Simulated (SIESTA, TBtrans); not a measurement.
# Transport through 1 layer of Cu in W(100), on the host's in-plane sites (relaxed at zero bias, lead layers held), first of a series, part 2 of 3

Aim: the trend of the conductance over a series that starts from 1 layer of Cu in W(100), on the host's in-plane sites (relaxed at zero bias, lead layers held). The current runs along the third cell vector; the first and last atoms are layers of the leads.

SIESTA 5.4.2 and TBtrans 5.4.2; PBE, numerical atomic orbitals (DZP), PseudoDojo norm-conserving files converted to PSML; Green functions with half-infinite leads (the session's first sound run).

So far. Step 2 (Relaxing the channel): The path lists 2 of the run's 3 geometries; the energy of the last one is missing from the table. From the first geometry to the last the energy changes by -0.0412 eV. Step 3 (The electrode): SIESTA lists orbital radii in bohr. The longest on the lead's atoms, 6.68 bohr, is 3.54 Å, so two such orbitals overlap up to 7.07 Å; the nearest atoms of layers two apart are 8.26 Å apart. The projectors of the pseudopotentials let the Hamiltonian reach a little farther than the overlap.

In doubt: a PseudoDojo file used here is known to give poor structures and forces, which bears on pressures, cells, forces and phonons.

## Step 4: The junction at zero bias, case layers 1

This step: PBE, numerical atomic orbitals (DZP), PseudoDojo norm-conserving files converted to PSML; periodic run of the junction (SIESTA 5.4.2).

System of this step: 1 layer of Cu in W(100), on the host's in-plane sites as built, then relaxed. The cell holds 14 atoms: 13 W and 1 Cu. Cell: a = 3.180 Å, b = 3.180 Å, c = 21.862 Å, α = 90.0°, β = 90.0°, γ = 90.0°. Regions: left electrode layer, 4 atoms (4 W); scattering region, 6 atoms (5 W and 1 Cu); right electrode layer, 4 atoms (4 W). The structure's axis is c.

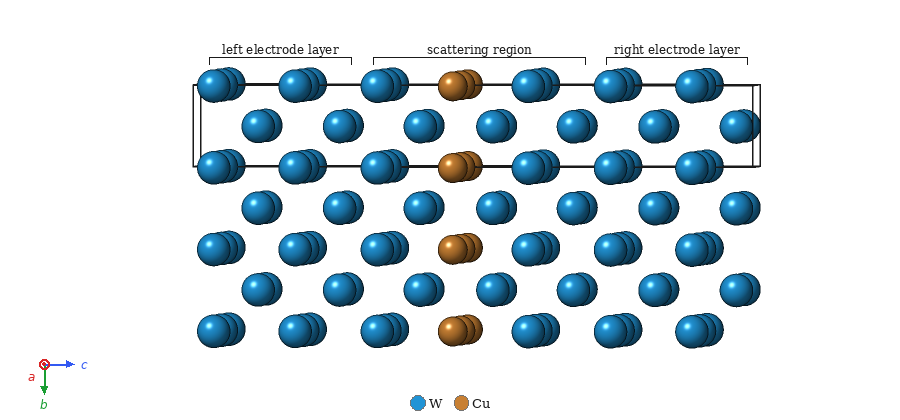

The cell of this step (tungsten blue, copper orange). 2×3×1 cells are drawn. Some periodic images of atoms are drawn too.

The junction runs as a periodic cell, and its Hamiltonian is saved for the transmission.

File DEV.fdf:

```
SystemLabel DEV
NumberOfAtoms 14
NumberOfSpecies 2
%block ChemicalSpeciesLabel
  1 74 W
  2 29 Cu
%endblock ChemicalSpeciesLabel
LatticeConstant 1.0 Ang
%block LatticeVectors
  3.180000 0.000000 0.000000
  0.000000 3.180000 0.000000
  0.000000 0.000000 21.862312
%endblock LatticeVectors
AtomicCoordinatesFormat Ang
%block AtomicCoordinatesAndAtomicSpecies
  0.000000 0.000000 0.795000 1
  1.590000 1.590000 2.385000 1
  0.000000 0.000000 3.975000 1
  1.590000 1.590000 5.565000 1
  0.000000 0.000000 7.185947 1
  1.590000 1.590000 8.718199 1
  0.000000 0.000000 10.134461 2
  1.590000 1.590000 11.553923 1
  0.000000 0.000000 13.085665 1
  1.590000 1.590000 14.700623 1
  0.000000 0.000000 16.297312 1
  1.590000 1.590000 17.887312 1
  0.000000 0.000000 19.477312 1
  1.590000 1.590000 21.067312 1
%endblock AtomicCoordinatesAndAtomicSpecies
XC.Functional GGA
XC.Authors PBE
PAO.BasisSize DZP
PAO.EnergyShift 0.01 Ry
PAO.SplitNorm 0.15
Mesh.Cutoff 300 Ry
ElectronicTemperature 300 K
Spin non-polarized
MaxSCFIterations 200
SCF.MustConverge true
SCF.DM.Tolerance 0.0001
SCF.H.Tolerance 0.001 eV
SCF.Mixer.Method Pulay
SCF.Mixer.Weight 0.05
SCF.Mixer.History 10
WriteMullikenPop 1
%block kgrid.MonkhorstPack
  8 0 0 0.0
  0 8 0 0.0
  0 0 3 0.0
%endblock kgrid.MonkhorstPack
%block TS.Elecs
  Left
  Right
%endblock TS.Elecs
%block TS.Elec.Left
  HS ELEC.TSHS
  DM-init bulk
  chemical-potential Left
  semi-inf-direction -A3
  electrode-position 1
  bulk true
  Eta 0.0001 eV
  Out-of-core true
  tbt.Out-of-core false
%endblock TS.Elec.Left
%block TS.Elec.Right
  HS ELEC.TSHS
  DM-init bulk
  chemical-potential Right
  semi-inf-direction +A3
  electrode-position end -1
  bulk true
  Eta 0.0001 eV
  Out-of-core true
  tbt.Out-of-core false
%endblock TS.Elec.Right
%block TS.ChemPots
  Left
  Right
%endblock TS.ChemPots
%block TS.ChemPot.Left
  mu V/2
  contour.eq
    begin
      C-Left
      T-Left
    end
%endblock TS.ChemPot.Left
%block TS.Contour.C-Left
  part circle
  from -130.0 eV + V/2 to -10 kT + V/2
  points 40
  method g-legendre
%endblock TS.Contour.C-Left
%block TS.Contour.T-Left
  part tail
  from prev to inf
  points 10
  method g-fermi
%endblock TS.Contour.T-Left
%block TS.ChemPot.Right
  mu -V/2
  contour.eq
    begin
      C-Right
      T-Right
    end
%endblock TS.ChemPot.Right
%block TS.Contour.C-Right
  part circle
  from -130.0 eV - V/2 to -10 kT - V/2
  points 40
  method g-legendre
%endblock TS.Contour.C-Right
%block TS.Contour.T-Right
  part tail
  from prev to inf
  points 10
  method g-fermi
%endblock TS.Contour.T-Right
TS.Elecs.Neglect.Principal true
TS.Contours.Eq.Pole 2.5 eV
%block TS.Contours.nEq
  neq
%endblock TS.Contours.nEq
%block TS.Contour.nEq.neq
  part line
  from -|V|/2 - 5 kT to |V|/2 + 5 kT
  delta 0.02 eV
  method mid-rule
%endblock TS.Contour.nEq.neq
Diag.ParallelOverK true
SaveElectrostaticPotential true
DM.UseSaveDM true
SolutionMethod diagon
TS.HS.Save true
```

On the command line:

```bash
> OMP_NUM_THREADS=1 mpirun -n 4 siesta DEV.fdf > s0.scf0.out
```

The log of the run:

```text
[set-up: chosen lines alone; mixer, timer, moment and ruler lines and repeats of a warning are left out throughout]
                           *  WELCOME TO SIESTA  *
reinit: Reading from file DEV.fdf
reinit: System Label: DEV
Semicore shell(s) with  8 electrons included in the valence for W
Semicore shell(s) with  8 electrons included in the valence for Cu
# WARNING: This information might be incomplete!
siesta: System type = bulk
initatomlists: Number of atoms, orbitals, and projectors:     14   266   434
redata: Spin configuration                          = none
redata: Mesh Cutoff                                 =   300.0000 Ry
redata: Max. number of SCF Iter                     =      200
Total number of electrons:   201.000000
siesta: k-grid: Number of k-points = 110
Attempting to read DM from file... Failed...
InitMesh: MESH = 36 x 36 x 240 = 311040
InitMesh: Mesh cutoff (required, used) =   300.000   333.068 Ry
[...]
iscf     Eharris(eV)        E_KS(eV)     FreeEng(eV)     dDmax    Ef(eV) dHmax(eV)
   scf:    1   -28407.471294   -30804.373220   -30804.385912  1.873067 -1.020422339.074008
   scf:    2     8158.319743   -20171.928496   -20171.953075  3.085723 -1.445387683.992248
   scf:    3   -33370.606454   -31820.068906   -31820.088262  3.456261 -2.218811 80.424539
   scf:    4   -32016.154788   -31945.761693   -31945.773647  0.425792 -2.132537 35.634570
   scf:    5   -31978.826817   -31971.299814   -31971.316863  0.280893 -2.089610  9.534469
   scf:    6   -31973.530981   -31972.670947   -31972.689000  0.057026 -2.121573  6.655699
   scf:    7   -31972.936659   -31974.196648   -31974.217123  0.181904 -2.263069 11.601020
   scf:    8   -31898.253357   -31954.907034   -31954.925681  0.259976 -2.941124 37.712955
   scf:    9   -31982.638278   -31978.135378   -31978.154563  0.189153 -2.854854  5.685029
   scf:   10   -31977.030745   -31977.904405   -31977.922790  0.050209 -2.901886  5.841935
   scf:   11   -31977.527021   -31978.454872   -31978.475699  0.067422 -2.875635  3.217423
   scf:   12   -31971.411726   -31976.648925   -31976.664184  0.088916 -2.951713  9.925433
   scf:   13   -31978.729028   -31978.667110   -31978.687357  0.053599 -2.905564  0.338969
   scf:   14   -31978.471870   -31978.601730   -31978.621247  0.011639 -2.916951  1.818946
   scf:   15   -31978.678922   -31978.675208   -31978.695441  0.014450 -2.907726  0.049901
   scf:   16   -31978.649489   -31978.666499   -31978.686542  0.002782 -2.910868  0.746222
   scf:   17   -31978.678371   -31978.674026   -31978.694220  0.003174 -2.909603  0.337052
   scf:   18   -31978.662843   -31978.669280   -31978.689385  0.001524 -2.910304  0.637839
   scf:   19   -31978.676334   -31978.675567   -31978.695857  0.004481 -2.909388  0.039004
   scf:   20   -31978.675564   -31978.675586   -31978.695895  0.000467 -2.909587  0.007021
   scf:   21   -31978.675597   -31978.675592   -31978.695900  0.000157 -2.909843  0.004884
   scf:   22   -31978.675607   -31978.675603   -31978.695910  0.000448 -2.910029  0.012928
   scf:   23   -31978.675620   -31978.675613   -31978.695914  0.000180 -2.910169  0.001993
   scf:   24   -31978.675622   -31978.675618   -31978.695916  0.000214 -2.910515  0.000715
   scf:   25   -31978.675620   -31978.675619   -31978.695916  0.000025 -2.910542  0.000853
SCF Convergence by DM+H criterion
max |DM_out - DM_in|         :     0.0000246073
max |H_out - H_in|      (eV) :     0.0008527959
SCF cycle converged after 25 iterations
[...]
siesta: E_KS(eV) =           -31978.6756
[...]
Max    0.342483    constrained
[...]
siesta: Final energy (eV):
siesta:  Band Struct. =   -6455.514814
siesta:       Kinetic =    9519.761882
siesta:       Hartree =    5592.035870
siesta:         Edftu =       0.000000
siesta:       Eso     =       0.000000
siesta:    Ext. field =       0.000000
siesta:         Exch. =   -6060.750112
siesta:         Corr. =    -428.553785
siesta:     Bulk bias =       0.000000
siesta:   Exch.-corr. =   -6489.303896
siesta:  Ion-electron =  -22476.116430
siesta:       Ion-ion =  -18125.053045
siesta:       Ekinion =       0.000000
siesta: D3 dispersion =       0.000000
siesta:         Total =  -31978.675619
siesta:         Fermi =      -2.910542
siesta: Atomic forces (eV/Ang):
siesta:      1    0.000000   -0.000000    0.031806
siesta:      2    0.000000    0.000000   -0.012731
siesta:      3    0.000000    0.000000    0.298253
siesta:      4    0.000000   -0.000000   -0.082790
siesta:      5    0.000000   -0.000000   -0.025525
siesta:      6    0.000000   -0.000000    0.019820
siesta:      7   -0.000000   -0.000000   -0.003535
siesta:      8    0.000000    0.000000   -0.065586
siesta:      9    0.000000    0.000000   -0.018248
siesta:     10    0.000000   -0.000000    0.208087
siesta:     11    0.000000   -0.000000   -0.342483
siesta:     12   -0.000000   -0.000000   -0.012357
siesta:     13    0.000000   -0.000000   -0.028056
siesta:     14    0.000000    0.000000   -0.000889
siesta: ----------------------------------------
siesta:    Tot    0.000000   -0.000000   -0.034234
[...]
WARNING: BASIS_ENTHALPY and BASIS_HARRIS_ENTHALPY files are deprecated. They will be removed in future releases.
[...]
Mulliken Atomic Populations:
Atom #   charge [q] valence [e]  Species
     1    -0.005298   14.005298  W
     2     0.003805   13.996195  W
     3    -0.012698   14.012698  W
     4     0.020957   13.979043  W
     5    -0.000589   14.000589  W
     6     0.113131   13.886869  W
     7    -0.244737   19.244737  Cu
     8     0.116935   13.883065  W
     9    -0.002838   14.002838  W
    10     0.021480   13.978520  W
    11    -0.011327   14.011327  W
    12     0.003272   13.996728  W
    13    -0.005453   14.005453  W
    14     0.003360   13.996640  W
--------------------
 Total     0.000000
[...]
Job completed
Job completed
```

The job ended after 76 s (4 MPI ranks of Arm Neoverse V2, shared host; peak memory 1 GiB).

Numbers from this step:

```
free energy  : -31978.6959 eV
Fermi energy : -2.911 eV
orbitals     : 266
lead step    : 0.08357 eV
```

This run is periodic; the leads' self-energies come in only at the next step. Counted from each run's Fermi level, the end layer's on-site energies lie 0.084 eV from those of the bulk electrode, a step that scatters a little.

## Step 5: Transmission at zero bias, 14 atoms, case layers 1

This step: PBE, numerical atomic orbitals (DZP), PseudoDojo norm-conserving files converted to PSML; Hamiltonian of the periodic cell between leads' self-energies (TBtrans 5.4.2).

T(E) comes from the Green function of the saved Hamiltonian with both leads attached, energy by energy.

File TBT.fdf:

```
TS.Voltage 0 eV
TBT.HS DEV.TSHS
%block TBT.k
  16 0 0 0.0
  0 16 0 0.0
  0 0 1 0.0
%endblock TBT.k
%block TBT.Contour.line
  from -1.02 eV to 1.02 eV
  delta 0.04 eV
  method mid-rule
%endblock TBT.Contour.line
TBT.T.Bulk true
TBT.DOS.Gf true
TBT.T.Eig 0
TBT.Elecs.Eta 0.0001 eV
%include DEV.fdf
```

On the command line:

```bash
> OMP_NUM_THREADS=1 mpirun -n 4 tbtrans TBT.fdf > s0.tbt0.out
```

The log of the run:

```text
[set-up: chosen lines alone; mixer, timer, moment and ruler lines and repeats of a warning are left out throughout]
                           *  WELCOME TO TBtrans  *
reinit: Reading from file TBT.fdf
reinit: System Label: DEV
tbt: Number of transport k-points = 130
tbt: Electronic temperature (reference)             =  300.0000 K
tbt: No applied bias
tbt:           >> Electrodes <<
tbt: >> Left
tbt:   Chemical shift                               =    0.000000 eV
tbt:   Electronic temperature                       =  300.000000 K
tbt:   Electrode self-energy imaginary Eta          =  0.1000E-03 eV
tbt: >> Right
tbt:   Chemical shift                               =    0.000000 eV
tbt:   Electronic temperature                       =  300.000000 K
tbt:   Electrode self-energy imaginary Eta          =  0.1000E-03 eV
ts:              >> TBtrans contour <<
 Left principal cell is perfect!
 Right principal cell is perfect!
Region (6): [A]-device
  [ 5 -- 10 ]
  [ 1 -- 4 ]
  [ 5 -- 8 ]
  [ 11 -- 14 ]
  [ 7 -- 10 ]
Region (3): [TRI] device region
tbt: [memory] sum of electrode and sparse: 9.027 MB
tbt: Estimated file size of DEV.TBT.nc: 6.812 MB
[...]
Currents (ensure entire Fermi function window):
Left -> Right, V [V] / I [A]:  0.00000     V /  0.00000     A
Left -> Right, V [V] / P [W]:  0.00000     V /  0.00000     W
```

The job ended after 72 s (4 MPI ranks; peak memory 0.2 GiB).

This step gave:

```yaml
transmission_at_the_fermi_level: 0.4587
open_channels_of_the_lead: 1.351
conductance: 0.4553 G₀
conductance_per_area: 3.49e14 S/m²
```

One spin. Table of transmission by energy, zero at the Fermi level:

| energy (eV) | transmission |
| --- | --- |
| -1.000 | 0.822 |
| -0.880 | 0.733 |
| -0.760 | 0.642 |
| -0.640 | 0.590 |
| -0.520 | 0.505 |
| -0.400 | 0.456 |
| -0.280 | 0.446 |
| -0.160 | 0.445 |
| -0.040 | 0.460 |
| 0.000 | 0.459 |
| 0.040 | 0.450 |
| 0.160 | 0.444 |
| 0.280 | 0.461 |
| 0.400 | 0.500 |
| 0.520 | 0.535 |
| 0.640 | 0.567 |
| 0.760 | 0.671 |
| 0.880 | 0.710 |
| 1.000 | 0.771 |

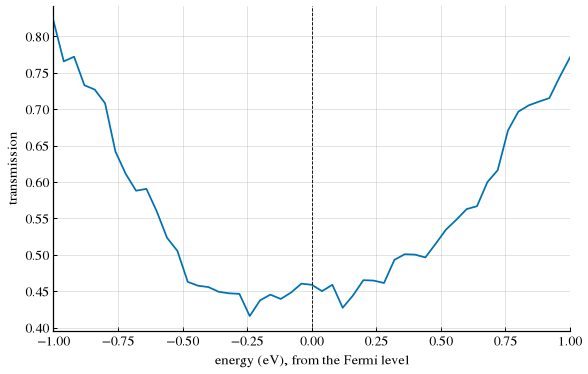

Transmission against energy.

At the mean Fermi level; k in fractions of b1, b2. Transmission by k, the first 40 of 130 rows:

```
     k1      k2    weight         t
-0.4375       0  0.007812     1.832
 -0.375       0  0.007812    0.5683
-0.3125       0  0.007812    0.8414
  -0.25       0  0.007812    0.4145
-0.1875       0  0.007812    0.5947
 -0.125       0  0.007812    0.9092
-0.0625       0  0.007812     1.813
      0       0  0.003906     2.015
    0.5       0  0.003906      2.05
-0.4375  0.0625  0.007812      1.85
 -0.375  0.0625  0.007812     1.069
-0.3125  0.0625  0.007812     1.119
  -0.25  0.0625  0.007812    0.4008
-0.1875  0.0625  0.007812    0.6588
 -0.125  0.0625  0.007812    0.9527
-0.0625  0.0625  0.007812     1.696
      0  0.0625  0.007812     1.813
 0.0625  0.0625  0.007812     1.696
  0.125  0.0625  0.007812    0.9527
 0.1875  0.0625  0.007812    0.6588
   0.25  0.0625  0.007812    0.4008
 0.3125  0.0625  0.007812     1.119
  0.375  0.0625  0.007812     1.069
 0.4375  0.0625  0.007812      1.85
    0.5  0.0625  0.007812     2.151
-0.4375   0.125  0.007812    0.0949
 -0.375   0.125  0.007812   0.08676
-0.3125   0.125  0.007812   0.01814
  -0.25   0.125  0.007812  0.004744
-0.1875   0.125  0.007812    0.4037
 -0.125   0.125  0.007812    0.7058
-0.0625   0.125  0.007812    0.9527
      0   0.125  0.007812    0.9092
 0.0625   0.125  0.007812    0.9527
  0.125   0.125  0.007812    0.7058
 0.1875   0.125  0.007812    0.4037
   0.25   0.125  0.007812  0.004744
 0.3125   0.125  0.007812   0.01814
  0.375   0.125  0.007812   0.08676
 0.4375   0.125  0.007812    0.0949
```

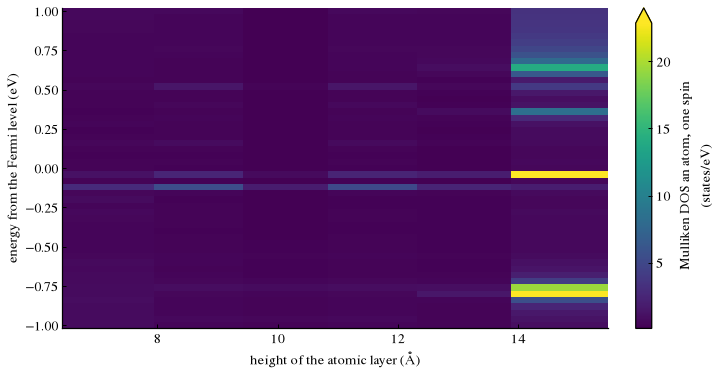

Mulliken DOS an atom, one spin over height of the atomic layer and energy from the Fermi level.

One spin. The open channels of the lead by energy, zero at the Fermi level:

```csv
energy (eV),open channels of the lead
-1.000,1.35
-0.800,1.26
-0.600,1.24
-0.400,1.13
-0.200,1.18
0.000,1.35
0.200,1.52
0.400,1.76
0.600,2.04
0.800,2.11
1.000,2.48
```

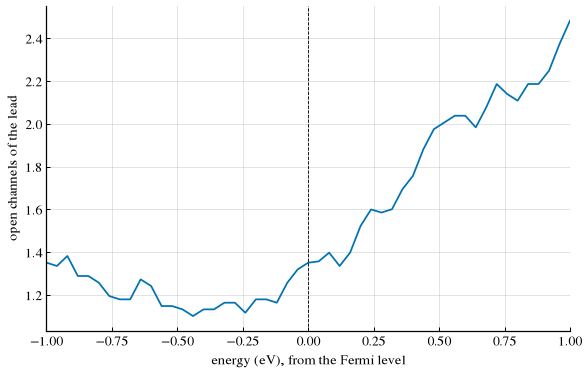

Open channels of the lead against energy.

The density of states, device has structure finer than the step of the table below, so its rows give means over 0.1 eV, whole bins alone (the curve runs from -1 to 1 eV). Peaks (eV: height): -0.80: 49.5, -0.12: 19.3, -0.04: 35.2, 0.36: 10.1, 0.64: 16.1.

One spin; device region. The density of states, device by energy, zero at the Fermi level; means over each step:

```
energy (eV)  density of states, device (states/eV)
       -0.9                                   4.68
       -0.8                                   28.2
       -0.7                                   7.62
       -0.6                                   2.88
       -0.5                                   2.15
       -0.4                                   1.86
       -0.3                                   2.05
       -0.2                                   2.89
       -0.1                                   12.9
        0.0                                   9.99
        0.1                                   1.79
        0.2                                   2.19
        0.3                                   4.13
        0.4                                   4.57
        0.5                                   4.53
        0.6                                   8.79
        0.7                                   9.47
        0.8                                   6.13
        0.9                                   5.30
```

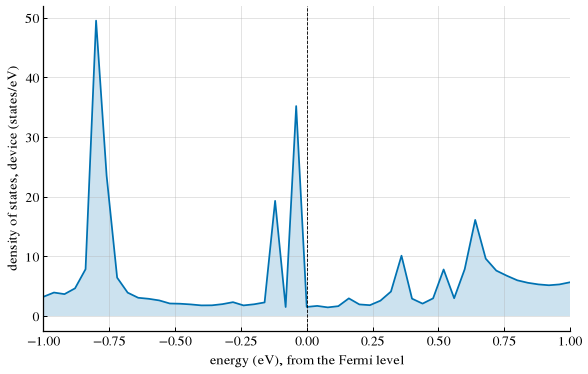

Density of states, device, plotted against energy.

The conductance is 0.455 G0. The layers next to the electrodes carry up to 9.7 times the density of states of their neighbours, as a mean over the energy window, which a clean join to the bulk electrodes would not give, so these densities of states aren't the junction's own. In two junctions of this kind that were run again with their own Hamiltonian in the electrode layers, the excess vanished and the conductance moved by 4 and 5 % (one of them with a smaller broadening too); single k-points can move more. By hand: With G0 = 2e²/h = 77.48 µS, G = 0.455 × 77.48 µS = 35.3 µS, a resistance of 28.3 kΩ a cell. Per area that is a resistance of 0.00287 Ω µm², or 1.89 fΩ m² once the contact resistance of the lead's 1.338 channels (thermal mean) is taken off.

## Step 6: Self-consistent junction, 0 V, case layers 2

This step: PBE, numerical atomic orbitals (DZP), PseudoDojo norm-conserving files converted to PSML; periodic run of the junction (SIESTA 5.4.2).

System of this step: 2 layers of Cu in W(100), on the host's in-plane sites as built, then relaxed. The cell holds 14 atoms: 12 W and 2 Cu. Cell: a = 3.180 Å, b = 3.180 Å, c = 21.465 Å, α = 90.0°, β = 90.0°, γ = 90.0°. Regions: left electrode layer, 4 atoms (4 W); scattering region, 6 atoms (4 W and 2 Cu); right electrode layer, 4 atoms (4 W). The structure's axis is c.

Changed here: layers 2.

DEV.fdf, as its differences from that of step 4:

```diff
@@ -11,3 +11,3 @@
   0.000000 3.180000 0.000000
-  0.000000 0.000000 21.862312
+  0.000000 0.000000 21.464624
 %endblock LatticeVectors
@@ -19,12 +19,12 @@
   1.590000 1.590000 5.565000 1
-  0.000000 0.000000 7.185947 1
-  1.590000 1.590000 8.718199 1
-  0.000000 0.000000 10.134461 2
-  1.590000 1.590000 11.553923 1
-  0.000000 0.000000 13.085665 1
-  1.590000 1.590000 14.700623 1
-  0.000000 0.000000 16.297312 1
-  1.590000 1.590000 17.887312 1
-  0.000000 0.000000 19.477312 1
-  1.590000 1.590000 21.067312 1
+  0.000000 -0.000000 7.164939 1
+  1.590000 1.590000 8.644082 1
+  0.000000 0.000000 10.126815 2
+  1.590000 1.590000 11.337806 2
+  0.000000 0.000000 12.820540 1
+  1.590000 1.590000 14.299683 1
+  0.000000 0.000000 15.899624 1
+  1.590000 1.590000 17.489624 1
+  0.000000 0.000000 19.079624 1
+  1.590000 1.590000 20.669624 1
 %endblock AtomicCoordinatesAndAtomicSpecies
```

On the command line:

```bash
> OMP_NUM_THREADS=1 mpirun -n 4 siesta DEV.fdf > s1.scf0.out
```

The log of the run:

```text
[...]
initatomlists: Number of atoms, orbitals, and projectors:     14   266   420
siesta: k-grid: Number of k-points = 110
Attempting to read DM from file... Failed...
InitMesh: MESH = 36 x 36 x 240 = 311040
[...]
iscf     Eharris(eV)        E_KS(eV)     FreeEng(eV)     dDmax    Ef(eV) dHmax(eV)
[...]
scf:   23   -35073.438749   -35073.438744   -35073.462152  0.000082 -2.714054  0.002845
   scf:   24   -35073.438753   -35073.438749   -35073.462154  0.000085 -2.714106  0.001716
   scf:   25   -35073.438756   -35073.438753   -35073.462154  0.000115 -2.714328  0.000989
   scf:   26   -35073.438754   -35073.438753   -35073.462154  0.000031 -2.714409  0.000650
[...]
SCF Convergence by DM+H criterion
max |DM_out - DM_in|         :     0.0000307341
max |H_out - H_in|      (eV) :     0.0006498438
SCF cycle converged after 26 iterations
siesta:         Total =  -35073.438753
siesta:         Fermi =      -2.714409
Job completed
```

Elapsed: 78 s, on 4 MPI ranks; peak memory 1 GiB.

Numbers from this step:

```yaml
free_energy: -35073.4622 eV
fermi_energy: -2.714 eV
lead_step: 0.03947 eV
```

Counted from each run's Fermi level, the end layer's on-site energies lie 0.039 eV from those of the bulk electrode, a small step on average. The largest force on an atom between the electrode layers is 0.40 eV/Å.

[end of part 2 of 3]

[Logs are printed without paths, hosts, clocks, repeated set-up lines and the standing remarks that a program may print on its own settings, such as how far it seeks lower states.]

[Hosts, paths, dates, database ids (printed as entryN), source tags and the programs' standing remarks are cut or masked in the printed files.]

[The hand estimate by Mott's formula is printed only where it lies within 25 % of the full integral.]
